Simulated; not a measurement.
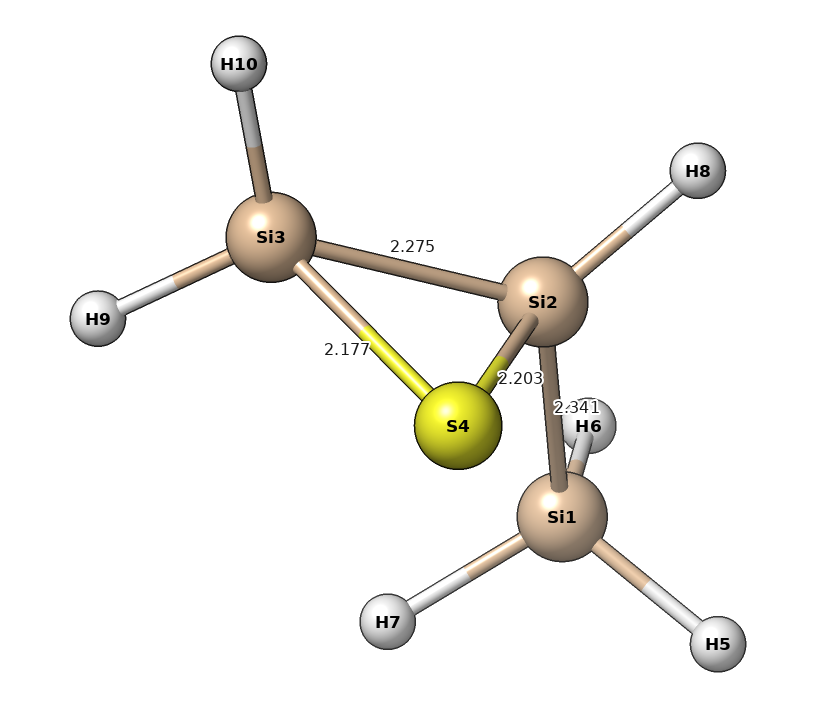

The numbers beside the sticks are distances in Å. Sticks don't show bond order. The geometry was computed by an optimisation with PBE-D4/def2-SVP. No frequency run is at hand to confirm it as a minimum.

Which of the marked bonds are single, double, triple or aromatic?

Answer. Si1–Si2 single; Si2–Si3 single; Si2–S4 single; Si3–S4 single.

Write the SMILES.

Answer. [SiH3][Si@H]1[SiH2]S1

The calculation behind this (10 atoms in its input) took 17 s of wall time on 2 threads of Arm Neoverse V1. The host was shared with other jobs. The program was a development build.
